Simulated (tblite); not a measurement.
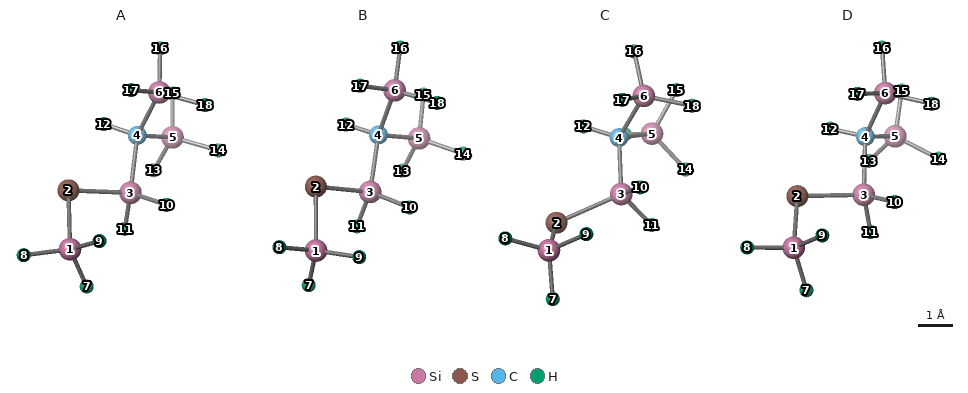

4 geometries from one relaxation of CH12SSi4, in shuffled order. Style: ball-and-stick. Shown from a free direction.

Method: GFN2-xTB geometry optimisation, gas phase in tblite. 

Order the frames from highest to lowest energy.

Answer. C, D, A, B. They are steps 0, 52, 99, 197, at +0.458 eV, +0.090 eV, +0.020 eV relative to the last. The atom that moves furthest after the best rigid fit is H11 (1.60 Å). Largest moves by element: H 1.60 Å, S 1.52 Å, Si 0.32 Å, C 0.09 Å. Some distances before and after: C4–Si6 1.869 → 1.911 Å, C4–Si5 1.859 → 1.900 Å, C4–H12 1.125 → 1.094 Å, Si1–S2 2.166 → 2.136 Å. Bond angles that change, for instance: Si1–S2–Si3 111.8° → 103.0°, S2–Si1–H8 111.9° → 103.2°, C4–Si3–H10 106.1° → 112.7°. Among other motions, groups turn about Si3–C4 by about 60°, Si1–S2 by about 45°, C4–Si5 by about 40°. After 197 geometry steps the energy has fallen by 0.458 eV.

The GFN2-xTB geometry optimisation behind this (18 atoms in its input) needed 2.1 s of wall time on one thread of Arm Neoverse V1, with a peak memory of 0.18 GiB. The host was shared with other jobs, which can slow a run.
